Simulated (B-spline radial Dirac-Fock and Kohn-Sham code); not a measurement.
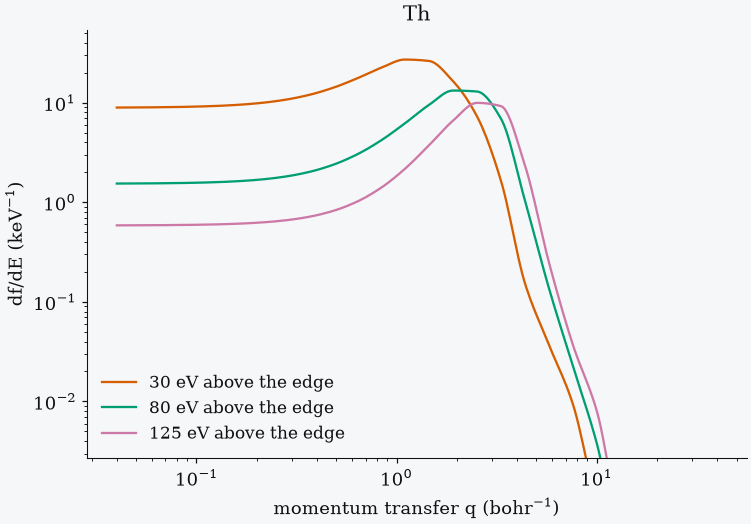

The generalised oscillator strength of one subshell against momentum transfer, at the energies in the key. System: the thorium atom, P2 (6p1/2) edge at 33.0 eV (a computed orbital energy). The calculation used first Born approximation, a Dirac–Hartree–Slater potential with a Latter tail, continuum alone (no white lines) (a radial B-spline solver).

> Is there a maximum at finite q at 125 eV above the edge?

Yes, 9.98 keV⁻¹ near q = 2.5 bohr⁻¹.

> What is the optical limit 125 eV above the edge?

0.587 keV⁻¹.
